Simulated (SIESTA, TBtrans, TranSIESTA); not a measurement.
# 11 atomic layers of ZnSe(001), Se-terminated, between Al(100) leads (relaxed at zero bias, lead layers held): electron transport, part 4 of 4

A study of how the conductance of 11 atomic layers of ZnSe(001), Se-terminated, between Al(100) leads (relaxed at zero bias, lead layers held) changes with the level of theory. The current runs along the third cell vector; the first and last atoms are layers of the leads.

SIESTA 5.4.2, TranSIESTA 5.4.2 and TBtrans 5.4.2; PBE, numerical atomic orbitals (DZP), PseudoDojo norm-conserving files converted to PSML; other levels are named step by step (the session's first sound run).

So far, conductance (G₀): step 5 (transmission at zero bias) 0.00345; step 7 (case periodic cell) 0.00310; step 9 (case basis SZP, periodic cell) 3.8e-4; step 11 (LDA PseudoDojo norm-conserving, case functional LDA, periodic …) 0.00547.

### 13. Transmission at zero bias

This step: PBE, numerical atomic orbitals (DZP), PseudoDojo norm-conserving files converted to PSML; Hamiltonian of the periodic cell between leads' self-energies (TBtrans 5.4.2).

TBT.fdf

```
TS.Voltage 0 eV
TBT.HS DEV.TSHS
%block TBT.k
  24 0 0 0.0
  0 24 0 0.0
  0 0 1 0.0
%endblock TBT.k
%block TBT.Contour.line
  from -0.62 eV to 0.62 eV
  delta 0.04 eV
  method mid-rule
%endblock TBT.Contour.line
TBT.T.Bulk true
TBT.DOS.Gf true
TBT.T.Eig 0
TBT.Elecs.Eta 0.0001 eV
%include DEV.fdf
```

Launch:

```bash
OMP_NUM_THREADS=1 mpirun -n 4 tbtrans TBT.fdf > dense.tbt0.out
```

Log:

```text
[set-up: chosen lines alone; mixer, timer, moment and ruler lines and repeats of a warning are left out throughout]
                           *  WELCOME TO TBtrans  *
reinit: Reading from file TBT.fdf
reinit: System Label: DEV
tbt: Number of transport k-points = 290
tbt: Electronic temperature (reference)             =  300.0000 K
tbt: No applied bias
tbt:           >> Electrodes <<
tbt: >> Left
tbt:   Chemical shift                               =    0.000000 eV
tbt:   Electronic temperature                       =  300.000000 K
[...]
tbt:   Electronic temperature                       =  300.000000 K
tbt:   Electrode self-energy imaginary Eta          =  0.1000E-03 eV
ts:              >> TBtrans contour <<
 Left principal cell is perfect!
 Right principal cell is perfect!
Region (21): [A]-device
  [ 9 -- 29 ]
  [ 1 -- 8 ]
  [ 9 -- 14 ]
  [ 30 -- 37 ]
  [ 23 -- 29 ]
Region (4): [TRI] device region
tbt: [memory] sum of electrode and sparse: 22.729 MB
tbt: Estimated file size of DEV.TBT.nc: 18.671 MB
[...]
Currents (ensure entire Fermi function window):
Left -> Right, V [V] / I [A]:  0.00000     V /  0.00000     A
Left -> Right, V [V] / P [W]:  0.00000     V /  0.00000     W
```

The job ended after 5.5 min (4 MPI ranks of Arm Neoverse V1, shared host; peak memory 0.26 GiB).

One spin. The transmission by energy, zero at the Fermi level:

```
energy (eV)  transmission
     -0.600       0.00302
     -0.520       0.00354
     -0.440       0.00632
     -0.400       0.00439
     -0.320       0.00620
     -0.280       0.00968
     -0.240       0.00714
     -0.120       0.00347
     -0.040       0.00993
      0.000       0.00543
      0.040       0.00375
      0.120       0.00319
      0.240       0.00529
      0.320       0.00908
      0.400       0.00843
      0.520        0.0147
      0.560        0.0218
      0.600        0.0163
```

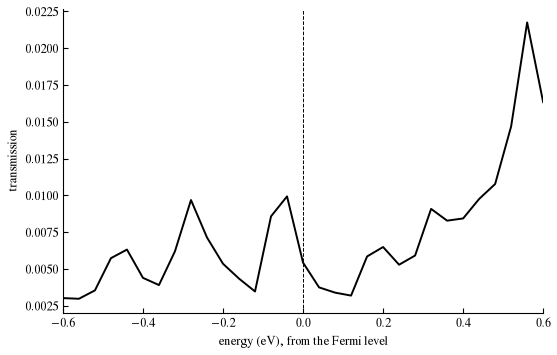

Transmission against energy.

The conductance is 0.00597 G0, 1.7 times that of the case PBE, DZP. Per area that is a resistance of 0.353 Ω µm².

### 14. The ladder of levels

This step: transmission of one junction over levels of basis, functional and code, with cost (SIESTA post-processed).

The levels are set side by side. They share one geometry, unless a row names other leads, so they differ by the settings that each row names.

Times from shared hosts. Ladder, by row:

```
                                 level  program  T at E_F, sum over listed spins  conductance (G0)  r.m.s. of T(E) from the first row  core-minutes, all zero-bias steps
                              PBE, DZP  TBtrans                         0.003288          0.003455                                  0                              153.2
                         periodic cell  TBtrans                         0.003028          0.003105                           0.003155                              46.11
              basis SZP, periodic cell  TBtrans                          3.87e-4           3.76e-4                           0.006974                              28.48
         functional LDA, periodic cell  TBtrans                         0.005412          0.005465                           0.005861                              50.61
periodic cell, transverse k mesh 24×24  TBtrans                         0.005429          0.005969                           0.003579                              62.27
```

1e-10 stands for smaller values and for energies where a level's lead has no channel. Table of transmission by energy, zero at the Fermi level:

```
energy (eV)  PBE, DZP  periodic cell  basis SZP, periodic cell  functional LDA, periodic cell  periodic cell, transverse k mesh …
     -0.600   0.00213        0.00202                    5.0e-4                        0.00524                             0.00302
     -0.440   0.00920         0.0126                    9.2e-4                         0.0196                             0.00632
     -0.400   0.00960        0.00940                    8.4e-4                         0.0140                             0.00439
     -0.280   0.00593        0.00457                    4.7e-4                        0.00618                             0.00968
     -0.160   0.00401        0.00315                    5.2e-4                        0.00434                             0.00434
     -0.040   0.00413        0.00319                    4.7e-4                        0.00503                             0.00993
      0.000   0.00329        0.00303                    3.9e-4                        0.00541                             0.00543
      0.160   0.00242         0.0133                    2.9e-4                        0.00814                             0.00585
      0.240    0.0135        0.00600                    3.9e-4                        0.00951                             0.00529
      0.280   0.00742        0.00521                    4.0e-4                        0.00745                             0.00591
      0.440    0.0109         0.0138                    5.8e-4                         0.0160                             0.00976
      0.480    0.0125         0.0113                    4.5e-4                         0.0159                              0.0108
      0.600    0.0123         0.0154                   0.00122                         0.0238                              0.0163
```

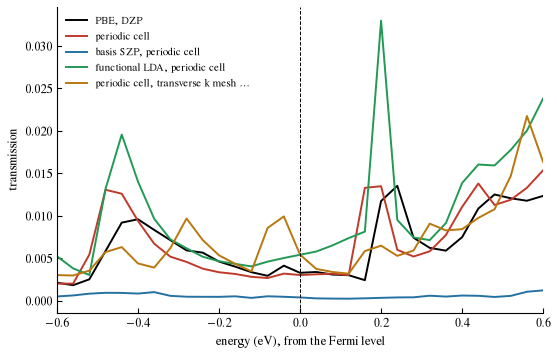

Transmission, plotted against energy.

### 15. Outcome

```yaml
conductance_pbe_dzp: 0.00345 G₀
conductance_periodic_cell: 0.00310 G₀
conductance_basis_szp_periodic_cell: 3.8e-4 G₀
conductance_functional_lda_periodic_cell: 0.00547 G₀
conductance_periodic_cell_transverse_k_mesh_24x24: 0.00597 G₀
largest_force_component_left_on_a_free_atom_in_the_relaxation_shown_at_its_settings: 0.0769 eV/Å
```

In words: The conductance is 0.00345 G0 by PBE, DZP and spans 3.8e-4 (basis SZP, periodic cell) to 0.00597 G0 (periodic cell, transverse k mesh 24×24) over the 5 levels of the ladder counted here; side tests aren't counted. So the choice decides the result. In the case PBE, DZP the junction passes 0.11 % of what the lead's channels allow, which is tunnelling. Among rungs that give a conductance the cost spans 28 to 153 core-minutes on shared hosts, where costs within about 30 % count as alike and the number of cycles enters too; no other level comes within 10 % of the conductance by PBE, DZP. In the case periodic cell, transverse k mesh 24×24 T(E) doesn't run one way near the Fermi level; it lies from 0.0034 to 0.0099 within 0.08 eV. T(E) is not on one transverse mesh throughout (12×12 and 24×24), so differences between cases hold the meshes' errors too. TranSIESTA warns that the electrodes have fewer than the 20 k-points along the current that it recommends. The first level has open boundaries; rungs on a periodic cell are best compared with each other, since against an open run the change of boundary enters too. The barrier is strained to the lead's lattice, with one termination and registry; semilocal functionals give it too small a gap. Of the session's 17 records, 4 are not shown: repeated electrode runs and relaxations, cycles of the same form as earlier ones, some side tests of settings, or summaries that rest on unsound runs.

[Logs are printed without paths, hosts, clocks, repeated set-up lines and the standing remarks that a program may print on its own settings, such as how far it seeks lower states.]

[Hosts, paths, dates, database ids (printed as entryN), source tags and the programs' standing remarks are cut or masked in the printed files.]

[The hand estimate by Mott's formula is printed only where it lies within 25 % of the full integral.]
